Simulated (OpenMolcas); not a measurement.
# Multiconfigurational calculation for Os⁶⁺ complex

Os⁶⁺ with 6 ligands (F; tetragonal octahedron, 1.97 Å), with no charges around it. Computed at this level: state-averaged SS-CASPT2, IPEA shift 0.25, imaginary shift 0.1 hartree, closed shells 5s 5p of the metal and the valence shells of the ligands correlated, active space 2 electrons in the shell 5d, basis ANO-RCC-VDZP on the metal and ANO-RCC-VDZP on the ligands, DKH2 scalar Hamiltonian, spin-orbit coupling by RASSI with atomic mean-field integrals (OpenMolcas).

### The input
```
&GATEWAY
Coord
7

Os 0.0 0.0 0.0
F 1.970000 0.000000 0.000000
F 0.000000 1.970000 0.000000
F -1.970000 0.000000 0.000000
F 0.000000 -1.970000 0.000000
F 0.000000 0.000000 2.167000
F 0.000000 0.000000 -2.167000
Basis=Os.ANO-RCC-VDZP,F.ANO-RCC-VDZP
Group=XYZ
NoMove
AngMom=0.0 0.0 0.0
AMFI
RICD
&SEWARD
&RASSCF
FileOrb=start.orb
Symmetry=1
Spin=3
nActEl=2 0 0
Inactive=30 34
Ras2=5 0
CIRoot=10 10 1
SDav=10
CIMx=300
Iter=150 100
PrWF=0.3
OrbListing=Nothing
MaxOrb=0
LevShft=1.0
>>> COPY $Project.JobIph JOB001
&RASSCF
FileOrb=start.orb
Symmetry=1
Spin=1
nActEl=2 0 0
Inactive=30 34
Ras2=5 0
CIRoot=15 15 1
SDav=15
CIMx=300
Iter=150 100
PrWF=0.3
OrbListing=Nothing
MaxOrb=0
LevShft=1.0
>>> COPY $Project.JobIph JOB002
&RASSI
NrOfJobIphs=2 10 15
1 2 3 4 5 6 7 8 9 10
1 2 3 4 5 6 7 8 9 10 11 12 13 14 15
IphNames
JOB001
JOB002
EJob
SpinOrbit
DIPRint=1.0
SOCoupling=1000.0
Subsets=2
Property=9
'ANGMOM' 1 'ANGMOM' 2 'ANGMOM' 3 'MLTPL  1' 1 'MLTPL  1' 2 'MLTPL  1' 3
'AMFI' 1 'AMFI' 2 'AMFI' 3
SOProperty=3
'ANGMOM' 1 'ANGMOM' 2 'ANGMOM' 3
>>> COPY JOB001 $Project.JobIph
&CASPT2
Multistate=10 1 2 3 4 5 6 7 8 9 10
NoMult
Frozen=17 19
IPEA=0.25
Imaginary=0.1
MaxIter=60
WThr=0.0 0.3 0.05
PrWF=0.5
NoMix
>>> COPY JOB002 $Project.JobIph
&CASPT2
Multistate=15 1 2 3 4 5 6 7 8 9 10 11 12 13 14 15
NoMult
Frozen=17 19
IPEA=0.25
Imaginary=0.1
MaxIter=60
WThr=0.0 0.3 0.05
PrWF=0.5
NoMix
```

The file start.orb holds starting orbitals from an earlier step. A driver script formed the levels outside the program, from RASSI's spin-orbit matrix and the CASPT2 energies (for multi-state variants, the effective Hamiltonian), averaged over the components of each term or state. The log and the time are those of the CASPT2 step.

Command:
```bash
OMP_NUM_THREADS=1 MOLCAS_MEM=2457 MOLCAS_PROJECT=a pymolcas a.inp > a.log  # once for each step of the input, in one work folder
```

### Output (extracts)
```
--- CASPT2 ---
Orbital specifications:
      -----------------------

      Symmetry species                           1   2
                                                ag  au
      Frozen orbitals                           17  19
      Inactive orbitals                         13  15
      Active orbitals                            5   0
      Secondary orbitals                        43  40
      Deleted orbitals                           0   0
      Number of basis functions                 78  74
Type of calculation                        SS-CASPT2
      Fock operator                              state-specific
      IPEA shift                                 0.25
      Real shift                                 0.00
      Imaginary shift                            0.10
      The input orbitals will be transformed to quasi-canonical
Reference energy:      -17834.6748891319
      E2 (Non-variational):      -1.8441734476
      Shift correction:          -0.0032913763
      E2 (Variational):          -1.8474648239
      Total energy:          -17836.5223539558
      Residual norm:              0.0000002663
      Reference weight:           0.61325
      Contributions to the CASPT2 correlation energy
      Active & Virtual Only:         -0.0024691525
      One Inactive Excited:          -0.1230997612
      Two Inactive Excited:          -1.7186045339
Reference energy:      -17834.6643673357
      E2 (Non-variational):      -1.8449243199
      Shift correction:          -0.0033251728
      E2 (Variational):          -1.8482494927
      Total energy:          -17836.5126168284
      Residual norm:              0.0000007462
      Reference weight:           0.61228
      Contributions to the CASPT2 correlation energy
      Active & Virtual Only:         -0.0025698087
      One Inactive Excited:          -0.1243432040
      Two Inactive Excited:          -1.7180113072
::    CASPT2 Root  1     Total energy: -17836.52235396
::    CASPT2 Root  2     Total energy: -17836.51261683
::    CASPT2 Root  3     Total energy: -17836.51261680
::    CASPT2 Root  4     Total energy: -17836.38024161
::    CASPT2 Root  5     Total energy: -17836.37668376
::    CASPT2 Root  6     Total energy: -17836.37668389
::    CASPT2 Root  7     Total energy: -17836.35075399
::    CASPT2 Root  8     Total energy: -17836.35075412
::    CASPT2 Root  9     Total energy: -17836.32890668
::    CASPT2 Root 10     Total energy: -17836.22514396
--- CASPT2 ---
Orbital specifications:
      -----------------------

      Symmetry species                           1   2
                                                ag  au
      Frozen orbitals                           17  19
      Inactive orbitals                         13  15
      Active orbitals                            5   0
      Secondary orbitals                        43  40
      Deleted orbitals                           0   0
      Number of basis functions                 78  74
Type of calculation                        SS-CASPT2
      Fock operator                              state-specific
      IPEA shift                                 0.25
      Real shift                                 0.00
      Imaginary shift                            0.10
      The input orbitals will be transformed to quasi-canonical
Reference energy:      -17834.6362031782
      E2 (Non-variational):      -1.8574322278
      Shift correction:          -0.0034142818
      E2 (Variational):          -1.8608465096
      Total energy:          -17836.4970496878
      Residual norm:              0.0000002132
      Reference weight:           0.60911
      Contributions to the CASPT2 correlation energy
      Active & Virtual Only:         -0.0045737256
      One Inactive Excited:          -0.1236111209
      Two Inactive Excited:          -1.7292473814
Reference energy:      -17834.6260336121
      E2 (Non-variational):      -1.8741963477
      Shift correction:          -0.0038857009
      E2 (Variational):          -1.8780820486
      Total energy:          -17836.5041156607
      Residual norm:              0.0000002954
      Reference weight:           0.59951
      Contributions to the CASPT2 correlation energy
      Active & Virtual Only:         -0.0046213275
      One Inactive Excited:          -0.1313826380
      Two Inactive Excited:          -1.7381923823
::    CASPT2 Root  1     Total energy: -17836.49704969
::    CASPT2 Root  2     Total energy: -17836.50411566
::    CASPT2 Root  3     Total energy: -17836.48867471
::    CASPT2 Root  4     Total energy: -17836.48867474
::    CASPT2 Root  5     Total energy: -17836.49376111
::    CASPT2 Root  6     Total energy: -17836.45484880
::    CASPT2 Root  7     Total energy: -17836.36914577
::    CASPT2 Root  8     Total energy: -17836.36690484
::    CASPT2 Root  9     Total energy: -17836.36690488
::    CASPT2 Root 10     Total energy: -17836.34126509
::    CASPT2 Root 11     Total energy: -17836.34126499
::    CASPT2 Root 12     Total energy: -17836.32429031
::    CASPT2 Root 13     Total energy: -17836.22354530
::    CASPT2 Root 14     Total energy: -17836.21850338
::    CASPT2 Root 15     Total energy: -17836.15995895
```

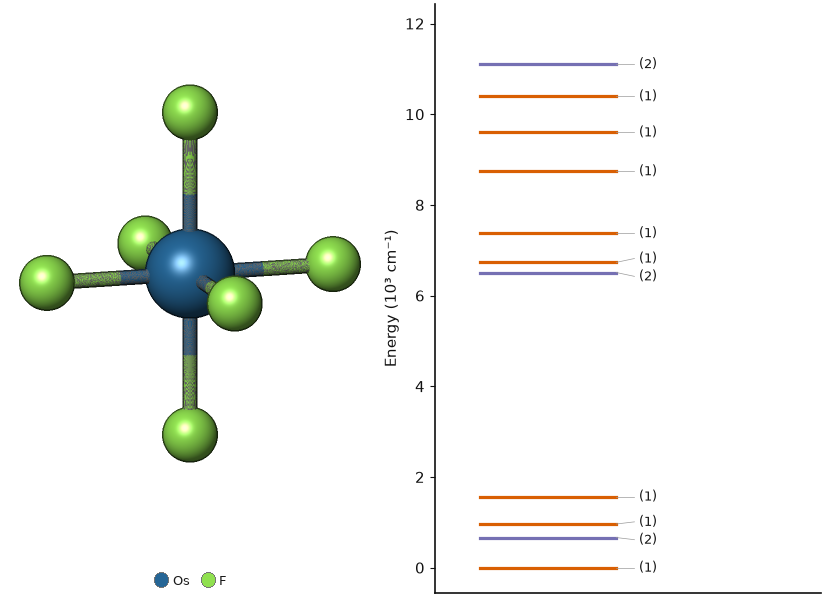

*Os⁶⁺ (5d²) with 6 ligands, F⁻, at 1.97 Å (arrangement: tetragonal octahedron, D4h), axial distortion 1.1, and its levels. Labels give the representation in O, Td, D4 or D3 as the site allows (double group for half-integer spin) where it could be assigned and, in brackets, the degeneracy; spin-free states, where drawn, share the zero of the spin-orbit levels.*

The ground level is non-degenerate, 89 % from states of spin multiplicity 3. The next level lies at 664 cm⁻¹.

### Key numbers

- outcome: converged
- energy of the lowest spin-free term: −17836.52235 hartree
- energy of the lowest spin-orbit level: −17836.53914 hartree
- CASPT2 correlation energy: −1.8475 hartree
- largest spread among components of a term: 0.0 cm⁻¹
- lowest reference weight: 0.583
- hardware: 1 thread of Arm Neoverse V2, 24 GiB of memory available, shared host
- wall time: 63 s
- peak memory: 0.6 GiB

### Notes

To bear in mind: covalent bonds, ligand orbitals missing from the active space; distances are set from ionic radii, not optimised.
